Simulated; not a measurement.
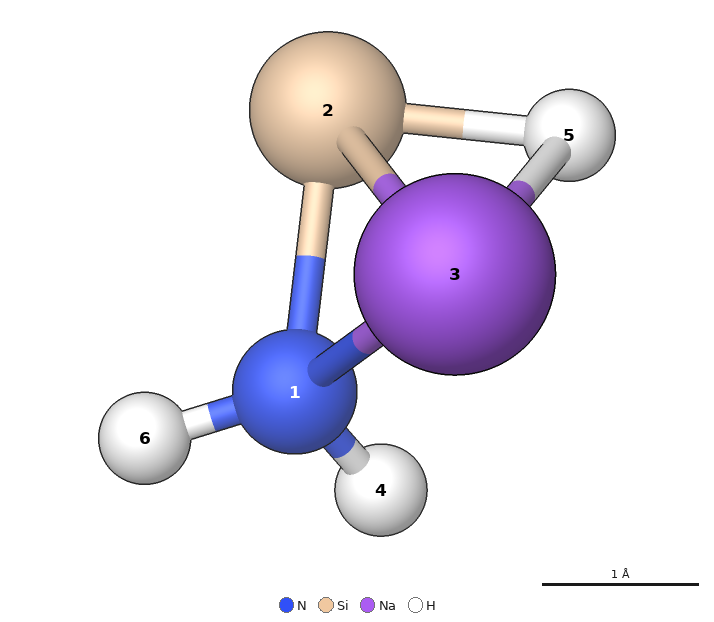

Orthographic view with a scale bar. State: neutral, doublet. The geometry was computed by an optimisation with PBE0-D4/def2-TZVP. No frequency run is at hand to confirm it as a minimum.

Give an XYZ file in the frame of the picture: x to the right, y up, z towards the viewer, origin at the mean of the atomic positions.

```xyz
6
H3NNaSi
N   -0.43  -0.55  -0.12
Si  -0.22   1.26  -0.49
Na   0.60   0.21   1.85
H    0.12  -1.18  -0.69
H    1.33   1.10  -0.37
H   -1.40  -0.85  -0.19
```

The PBE0-D4/def2-TZVP run behind this (6 atoms in its input) took 47 s (wall time) on 2 threads of Arm Neoverse V2. The host was shared, so the time is rough. The program was a development build.
